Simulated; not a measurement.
# I(V) of Ta(100) / 4.5 Å / 3 layers W(100) / 5.5 Å / Ta(100), part 2 of 2

Aim: the current through Ta(100) / 4.5 Å / 3 layers W(100) / 5.5 Å / Ta(100) against voltage, with the density solved under bias.

unnamed code; plane-wave DFT, PBE, PAW files; density and current solved under bias between two reservoirs (Landauer), atoms on ideal sites.

So far. Step 2 (With a voltage probe of 25 meV): The biased cycles converged, and the potential of a lead differs from one period to the next by at most 78 meV, more than the few hundredths of an eV wanted.

### Step 3. Coherent transport alone

The probe is taken away, which leaves coherent transport: elastic scattering and the film's resonances stay, the loss of phase and energy in the film goes, and states bound in the film are filled by rule, by the side they lie on.

input.yaml

```yaml
crystal:
  lattice:
    - [3.30256, 0.0, 0.0]
    - [0.0, 3.30256, 0.0]
    - [0.0, 0.0, 73.1421194881]
  atoms:
    - { symbol: Ta, position: [0.0, 0.0, 0.0957040902] }
    - { symbol: Ta, position: [0.5, 0.5, 0.1182804116] }
    - { symbol: Ta, position: [0.0, 0.0, 0.1408567331] }
    - { symbol: Ta, position: [0.5, 0.5, 0.1634330545] }
    - { symbol: Ta, position: [0.0, 0.0, 0.1860093759] }
    - { symbol: Ta, position: [0.5, 0.5, 0.2085856974] }
    - { symbol: Ta, position: [0.0, 0.0, 0.2311620188] }
    - { symbol: Ta, position: [0.5, 0.5, 0.2537383402] }
    - { symbol: Ta, position: [0.0, 0.0, 0.2763146617] }
    - { symbol: Ta, position: [0.5, 0.5, 0.2988909831] }
    - { symbol: Ta, position: [0.0, 0.0, 0.3214673045] }
    - { symbol: Ta, position: [0.5, 0.5, 0.344043626] }
    - { symbol: Ta, position: [0.0, 0.0, 0.3666199474] }
    - { symbol: Ta, position: [0.5, 0.5, 0.3891962688] }
    - { symbol: Ta, position: [0.0, 0.0, 0.4117725903] }
    - { symbol: W, position: [0.5, 0.5, 0.4732966483] }
    - { symbol: W, position: [0.0, 0.0, 0.4931639936] }
    - { symbol: W, position: [0.5, 0.5, 0.5130313389] }
    - { symbol: Ta, position: [0.0, 0.0, 0.5882274097] }
    - { symbol: Ta, position: [0.5, 0.5, 0.6108037312] }
    - { symbol: Ta, position: [0.0, 0.0, 0.6333800526] }
    - { symbol: Ta, position: [0.5, 0.5, 0.655956374] }
    - { symbol: Ta, position: [0.0, 0.0, 0.6785326955] }
    - { symbol: Ta, position: [0.5, 0.5, 0.7011090169] }
    - { symbol: Ta, position: [0.0, 0.0, 0.7236853383] }
    - { symbol: Ta, position: [0.5, 0.5, 0.7462616598] }
    - { symbol: Ta, position: [0.0, 0.0, 0.7688379812] }
    - { symbol: Ta, position: [0.5, 0.5, 0.7914143026] }
    - { symbol: Ta, position: [0.0, 0.0, 0.8139906241] }
    - { symbol: Ta, position: [0.5, 0.5, 0.8365669455] }
    - { symbol: Ta, position: [0.0, 0.0, 0.8591432669] }
    - { symbol: Ta, position: [0.5, 0.5, 0.8817195884] }
    - { symbol: Ta, position: [0.0, 0.0, 0.9042959098] }
kpoints:
  mp_grid: { grid: [6, 6, 1] }
hamiltonian:
  xc: pbe
scf:
  occupations: { method: fermi_dirac, width: 0.1 }
  max_iter: 80
output:
  current_voltage:
    leads: [[6, 8], [24, 26]]
    bias: [0.5]
    kmesh: [12, 12]
    de: 0.036
    electrode_ends: [14, 18]
  write_potential: true
  write_density: true
  volumetric_format: npy
```

Command:

```
dft run input.yaml --threads 4 --pin off --max-ram 15360MiB --backend cpu --events-out ev --progress --plain --runs-dir out
```

Numbers of over 12 decimals in the logs are rounded to 6 here.

What it wrote:

```text
[...]
Crystal: 33 atoms, lattice volume = 797.754 Å³
Basis set: ecut = 420 eV, 15749 PW (Γ)
Bands: 260, of which v1, the nominal top of the filled ones, is band 216 counted from 1 (215 counted from 0)
Symmetry: 8 space group operations
[...]
k-points: 10 of 36
[...]
SCF iter   1: F=—  HF=-329110.751373 eV  |F-HF|=—  |Δ(HF+E_count)|=         —  Δρ=1.44e-2  dr2=2.52e2  ethr=1.77e-3  ⟨swp⟩=9.4  Hψ=12736  notcnv=0  defer=13
[...]
SCF iter   9: F=-329109.714788 eV  HF=-329109.714788 eV  |F-HF|=1.15e-8  |Δ(HF+E_count)|=   5.26e-8  Δρ=1.25e-6  dr2=2.65e-8  ethr=2.31e-11  ⟨swp⟩=14.9  Hψ=8773  notcnv=0
SCF 1 converged in 9 iterations: F = -329109.714788 eV  dr2 = 2.65e-8
[...]
bias +0 V, iteration  1: dr2 4.10e-1 eV, mean Fermi level 13.1128 eV
bias +0 V, iteration  2: dr2 4.24e-3 eV, mean Fermi level 13.1114 eV
bias +0 V, iteration  3: dr2 5.09e-4 eV, mean Fermi level 13.1125 eV
bias +0 V, iteration  4: dr2 2.45e-5 eV, mean Fermi level 13.1125 eV
bias +0 V, iteration  5: dr2 2.05e-6 eV, mean Fermi level 13.1126 eV
bias +0 V, iteration  6: dr2 2.25e-7 eV, mean Fermi level 13.1126 eV
bias +0 V, iteration  7: dr2 9.71e-9 eV, mean Fermi level 13.1126 eV
bias +0.5 V, iteration  1: dr2 1.95e3 eV, mean Fermi level 13.1169 eV
bias +0.5 V, iteration  2: dr2 1.27e2 eV, mean Fermi level 13.0920 eV
bias +0.5 V, iteration  3: dr2 1.22e0 eV, mean Fermi level 13.0963 eV
bias +0.5 V, iteration  4: dr2 3.38e-2 eV, mean Fermi level 13.0944 eV
bias +0.5 V, iteration  5: dr2 2.64e-3 eV, mean Fermi level 13.0939 eV
bias +0.5 V, iteration  6: dr2 1.54e-4 eV, mean Fermi level 13.0937 eV
bias +0.5 V, iteration  7: dr2 1.39e-4 eV, mean Fermi level 13.0936 eV
bias +0.5 V, iteration  8: dr2 3.67e-6 eV, mean Fermi level 13.0936 eV
bias +0.5 V, iteration  9: dr2 1.40e-6 eV, mean Fermi level 13.0935 eV
bias +0.5 V, iteration 10: dr2 3.26e-8 eV, mean Fermi level 13.0935 eV
transmission: 154 of 1540 steps passed
transmission: 309 of 1540 steps passed
[...]
transmission: 1568 of 1568 steps passed
[...]
SCF converged after 9 iterations
Free energy (F): -329109.714788 eV
[...]
Internal energy: -329108.220634 eV  (E = F + TS)
E sigma→0 (E₀):  -329108.967711 eV
Entropy (-TS):   -1.494154 eV (-45.277 meV/atom)
Fermi energy:    13.107020 eV
[...]
--- Band table (eV; the first three rows and the last of 10) ---
  k-point 0: bands = [... 212 lower, 13.7998, 13.8409, 13.8409, 13.8410, 13.8410, 13.8572, 13.8572, 13.8579, ... 40 higher]
  k-point 1: bands = [... 212 lower, 13.4513, 13.4522, 13.4539, 13.4553, 13.5085, 13.5539, 13.6058, 13.7113, ... 40 higher]
  k-point 2: bands = [... 212 lower, 13.2174, 13.2176, 13.2650, 13.3130, 13.3163, 13.3325, 13.3571, 13.3575, ... 40 higher]
  k-point 9: bands = [... 212 lower, 13.0673, 13.5748, 13.5748, 13.5769, 13.5769, 13.8985, 13.8985, 14.0863, ... 40 higher]
--- Current–voltage curve ---
[...]
electrodes : end at 30.12 and 43.02 Å
  density    : 387 bands, filled at a thermal energy of 1.000e-1 eV; current at 300 K
[...]
At 0 V the conductance is 9.2014e-6 S, 8.4363e13 S/m².
  At 0.5 V, more electrons lie in bound states, which couple to no lead and are filled by their side, than have moved since 0 V: before a thin film that holds them the field can be low. See output.current_voltage.electrode_ends.
```

The job ended after 20 min (4 threads of Arm Neoverse V1, shared host; peak memory 6.6 GiB).

This step gave:

| Property | Result |
| --- | --- |
| conductance at 0 V | 8.44e13 S/m² |
| conductance at 0 V per cell | 0.1188 G₀ |
| current at 0.5 V | 2.03e-6 A |
| voltage drop at 0.5 V | 0.4848 V |
| I/V at the lowest positive bias, per cell | 0.05247 G₀ |

Cell area 10.907 Å². Current through one cell, I against bias:

| bias (V) | current through one cell, I (μA) |
| --- | --- |
| 0.000 | 0 |
| 0.500 | 2.03 |

Curves for up to five of the biases; the window between the two Fermi levels is ±V/2. Table of transmission per spin, zone mean by energy, zero at the mean Fermi level; read off at these points:

| energy (eV) | 0 V | 0.5 V |
| --- | --- | --- |
| -0.540 | - | 0.0291 |
| -0.468 | - | 0.0264 |
| -0.360 | - | 0.0531 |
| -0.288 | 0.0522 | 0.0759 |
| -0.216 | 0.0271 | 0.0396 |
| -0.108 | 0.0310 | 0.0224 |
| -0.036 | 0.0986 | 0.0159 |
| 0.000 | 0.128 | 0.0169 |
| 0.036 | 0.133 | 0.0190 |
| 0.072 | 0.186 | 0.0292 |
| 0.108 | 0.113 | 0.0643 |
| 0.216 | 0.0997 | 0.130 |
| 0.252 | 0.116 | 0.147 |
| 0.288 | 0.0992 | 0.117 |
| 0.360 | - | 0.0472 |
| 0.468 | - | 0.117 |
| 0.540 | - | 0.0957 |

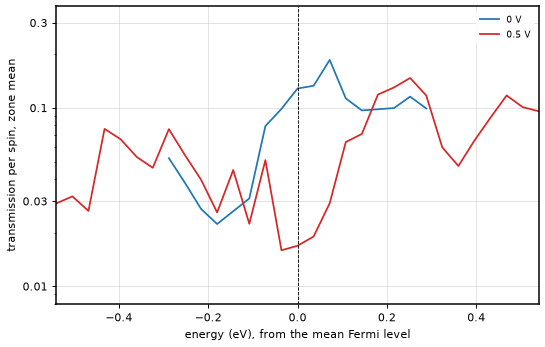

Transmission per spin, zone mean against energy.

Open channels of the leads at 0 V, zone mean against energy, zero at the Fermi level:

| energy (eV) | channels left | channels right |
| --- | --- | --- |
| -0.288 | 2.97 | 2.97 |
| -0.252 | 2.85 | 2.85 |
| -0.216 | 2.91 | 2.91 |
| -0.180 | 2.97 | 2.97 |
| -0.144 | 2.85 | 2.85 |
| -0.108 | 2.80 | 2.80 |
| -0.072 | 2.77 | 2.77 |
| -0.036 | 2.60 | 2.60 |
| 0.000 | 2.58 | 2.60 |
| 0.036 | 2.49 | 2.49 |
| 0.072 | 2.35 | 2.35 |
| 0.108 | 2.30 | 2.30 |
| 0.144 | 2.30 | 2.30 |
| 0.180 | 2.30 | 2.30 |
| 0.216 | 2.30 | 2.30 |
| 0.252 | 2.13 | 2.13 |
| 0.288 | 2.02 | 2.02 |

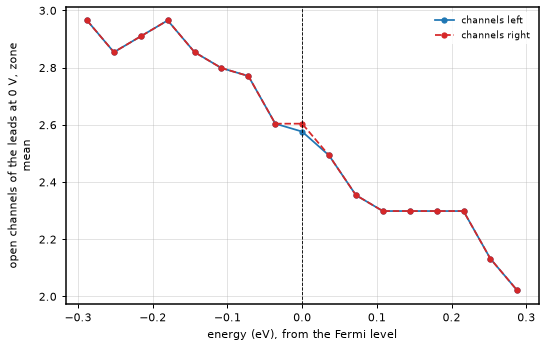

Open channels of the leads at 0 V, zone mean against energy.

The Hartree potential energy less that at 0 V, planar mean, 0.5 V oscillates, so the rows of the table below give means over windows of 5 Å about each position, cut where the curve ends. Its maxima inside the range that stand out by 2 % of the span (Å: eV): 5.9: 0.236, 34.7: 0.190, 37.5: 0.190. Its minima: 32.7: 0.139, 36.4: 0.159, 67.4: -0.275.

The Hartree potential energy less that at 0 V, planar mean, 0.5 V by z; means over each step:

| z (Å) | Hartree potential energy less that at 0 V, planar mean, 0.5 V (eV) |
| --- | --- |
| 0 | 0.0468 |
| 5 | 0.204 |
| 10 | 0.231 |
| 15 | 0.230 |
| 20 | 0.225 |
| 25 | 0.222 |
| 30 | 0.195 |
| 35 | 0.164 |
| 40 | 0.00190 |
| 45 | -0.242 |
| 50 | -0.263 |
| 55 | -0.266 |
| 60 | -0.269 |
| 65 | -0.270 |
| 70 | -0.181 |

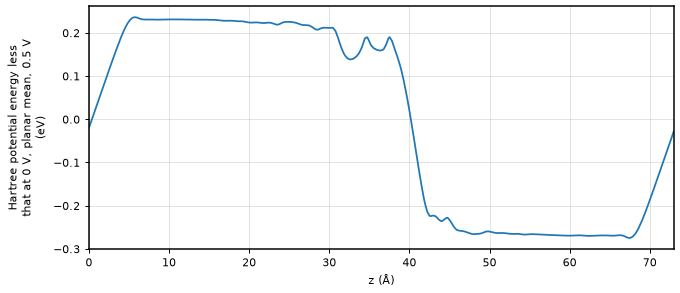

Hartree potential energy less that at 0 V, planar mean, 0.5 V, plotted against z.

The conductance at 0 V is 8.4e13 S/m², 5.0 % over the 8.0e13 S/m² of the last finished run.

### Step 4. What came out

```
conductance at 0 V, with the probe       : 8.0e13 S/m²
current density at 0.5 V, with the probe : 2.47e13 A/m²
voltage drop at 0.5 V, with the probe    : 0.484 V
```

With the voltage probe the junction passes 2.5e13 A/m² at 0.5 V and has a conductance of 8.0e13 S/m² at 0 V. With 0.11 G0 per surface cell the junction lies between tunnelling and contact. 96.8 % of the bias falls between the cuts in the two leads at 0.5 V, the rest at the reservoirs. The conductance at 0 V is 1.6 times I/V at 0.5 V: with the probe the transmission lists the coherent part alone, so this isn't traced here. The leads' potential fails to repeat by up to 78 meV, more than the few hundredths of an eV wanted. On every other k-point the current with the probe differs by up to 31 % (at 0.5 V), so the mesh isn't converged. On every other k-point the current without the probe differs by up to 15 % (at 0.5 V), so the mesh isn't converged. With the voltage probe the current at 0.5 V is 1.33 times that of coherent transport alone; a probe lets electrons enter the film and leave at another wavevector and energy, and it also changes the film's filling under bias. Spin-orbit coupling is left out, which matters for Ta and W. W(100) is stretched by 4.4 % in plane to fit Ta(100), at its own atomic volume.

[Logs are printed without paths, hosts, clocks, repeated set-up lines and the standing remarks that a program may print on its own settings, such as how far it seeks lower states.]

[Hosts, paths, dates, database ids (printed as entryN), source tags and the programs' standing remarks are cut or masked in the printed files.]
